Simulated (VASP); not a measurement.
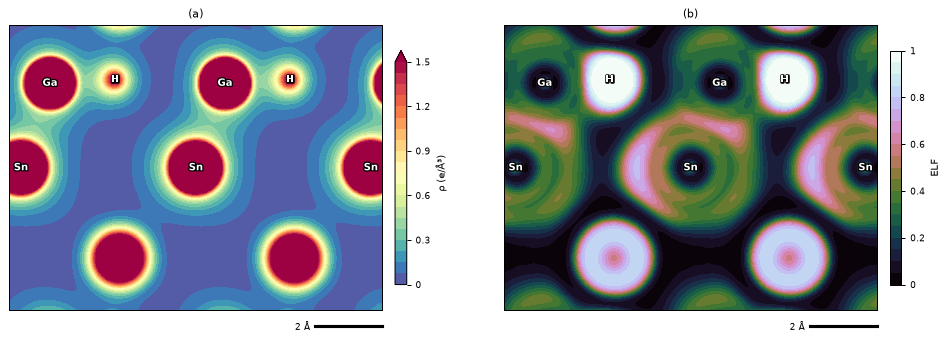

SrGaSnH. (a) valence charge density (pseudo); (b) ELF on the (11̄0) plane of the conventional cell.

Space group P1; a generated structure, not necessarily the stable one; not relaxed (largest force 0.9 eV/Å).

The calculation used VASP, Kohn-Sham DFT of a periodic cell, PBE, VASP PAW PBE potentials, recommended.

In a PAW calculation such maps are meaningful between the atoms, not at the nuclei.

```
CELL_PARAMETERS angstrom
2.23826 -3.87710 0.00332
4.47912 0.00150 0.00378
0.00438 -0.00192 5.18640
ATOMIC_POSITIONS crystal
Sr 0.01237 0.96770 0.99568
Sn 0.30051 0.37274 0.43066
H 0.64376 0.70236 0.96748
Ga 0.61072 0.70832 0.59696
```

What do the fields say about this system?

Answer. The plane passes through Sn, H and Ga nuclei. Atoms just off the plane (Sr, 0.3 Å away) can leave unmarked features too. Ga–H (1.93 Å): the density is about 0.43 e/Å³ at the midpoint; the ELF climbs to about 1 towards the hydrogen. Ga–Sn (2.65 Å): the density is about 0.37 e/Å³ at the midpoint; the ELF peaks at about 0.60 between the atoms. Between the atoms the lowest density in this plane is 0.03 e/Å³.

Does the calculation make it a metal, or give it a gap?

Answer. It is gapped, with a Kohn–Sham gap of 0.37 eV on the k-point mesh (the band edges may lie off the mesh, which would make the gap smaller).

The PBE single point behind this (4 atoms in its input) took 59 s (wall time) on one MPI rank of Intel Xeon Platinum 8259CL (Skylake/Cascade Lake). The command was `mpirun -np 1 vasp_std > vasp.out`. The host was shared with other jobs.
